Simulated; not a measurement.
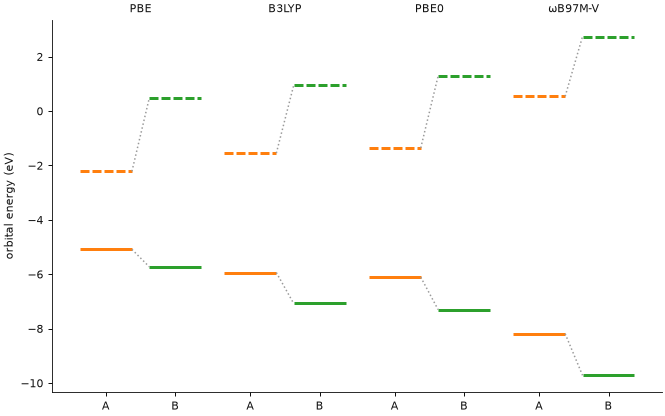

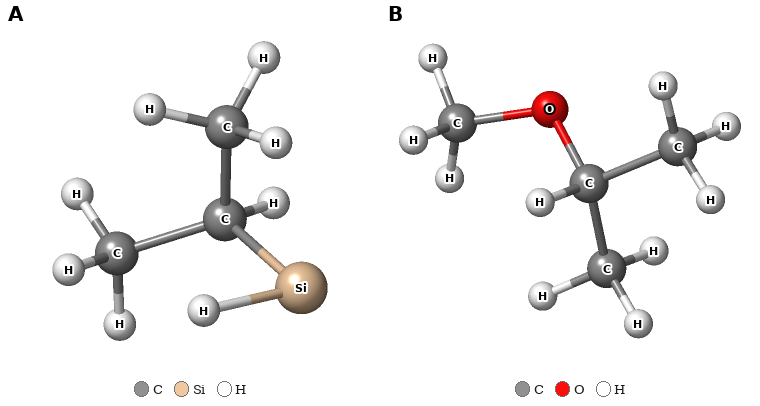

One change: A, C₃H₈Si (SMILES CC(C)[SiH]), becomes B, C₄H₁₀O (SMILES COC(C)C). SiH on C is replaced by CH₃O (bound through O). HOMO (solid) and LUMO (dashed) computed in def2-TZVPP at PBE0-D4/def2-TZVP geometries, both minima by their frequencies, gas phase. Empty levels above zero depend strongly on the basis.

> What does the change do to HOMO and LUMO?

PBE: the HOMO falls by 0.64 eV, the LUMO rises by 2.69 eV, and the separation goes from 2.87 to 6.20 eV. B3LYP: the HOMO falls by 1.14 eV, the LUMO rises by 2.49 eV, and the separation goes from 4.39 to 8.02 eV. PBE0: the HOMO falls by 1.19 eV, the LUMO rises by 2.64 eV, and the separation goes from 4.75 to 8.58 eV. ωB97M-V: the HOMO falls by 1.53 eV, the LUMO rises by 2.20 eV, and the separation goes from 8.73 to 12.45 eV.

> Do the functionals agree on the effect?

They agree on the direction for both levels; the HOMO shift lies between −1.53 and −0.64 eV and the LUMO shift between 2.20 and 2.69 eV, while the separations themselves differ by up to 6.3 eV between functionals.

Note: one conformer of each flexible molecule.
